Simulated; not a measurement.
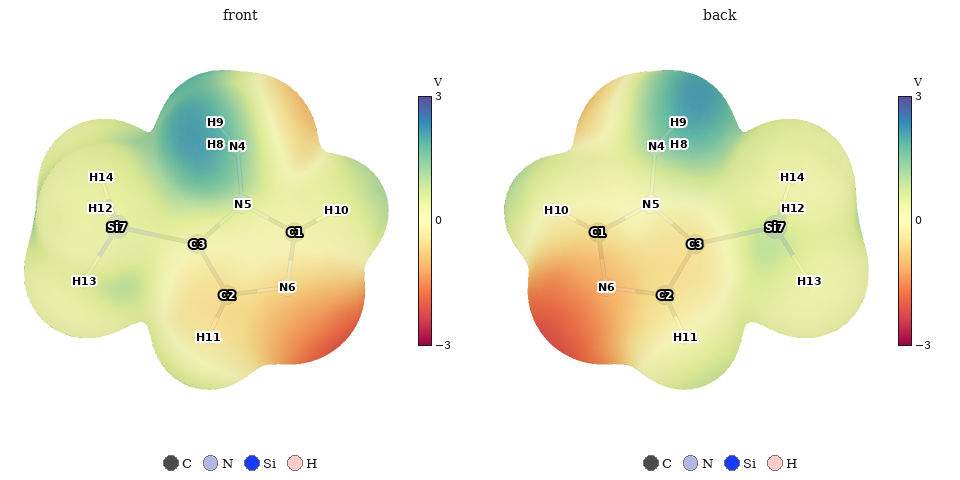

Figure. C3H7N3Si. The molecular electrostatic potential painted on the density surface at 0.002 e/bohr³, seen from the front and from behind; the colour scale runs from red (negative) to blue (positive).

Geometry: PBE0-D3(BJ)/def2-SVP.

All numbers below come from an electronic-structure code, isolated molecule in a Gaussian basis; Kohn-Sham density functional theory, functional PBE0.

```csv
atom,x (Å),y (Å),z (Å)
C,-2.5293,-1.4589,0.3089
C,-1.6940,-0.5075,2.0172
C,-1.1573,0.1685,0.9343
N,-1.5272,-0.2032,-1.4964
N,-1.7201,-0.4743,-0.1570
N,-2.5342,-1.5037,1.6190
Si,0.0272,1.5933,0.8267
H,-0.5422,-0.3085,-1.7348
H,-1.8158,0.7517,-1.7038
H,-3.0824,-2.1023,-0.3756
H,-1.5035,-0.3103,3.0726
H,1.2593,1.2206,0.0616
H,0.3992,1.9884,2.2139
H,-0.5872,2.7608,0.1182
```

Describe the electrostatic potential map.

The most negative region (about −2.1 V, or −48 kcal/mol for a unit charge) lies over N6, the most positive (about +2.1 V, or +48 kcal/mol for a unit charge) over H8 and H9. N6 is a likely acceptor of a hydrogen bond.

How polar is the molecule by this calculation?

Its dipole moment is 3.47 D.

The run behind this (14 atoms in its input) took 5.4 s of wall time on 2 threads of Intel Xeon 6975P-C (Granite Rapids). Command: `dft run input.yaml --threads 2 --pin off --max-ram 5220MiB --events-out events.jsonl --progress --plain --runs-dir runs`. The host was shared with other jobs. The program was a development build.
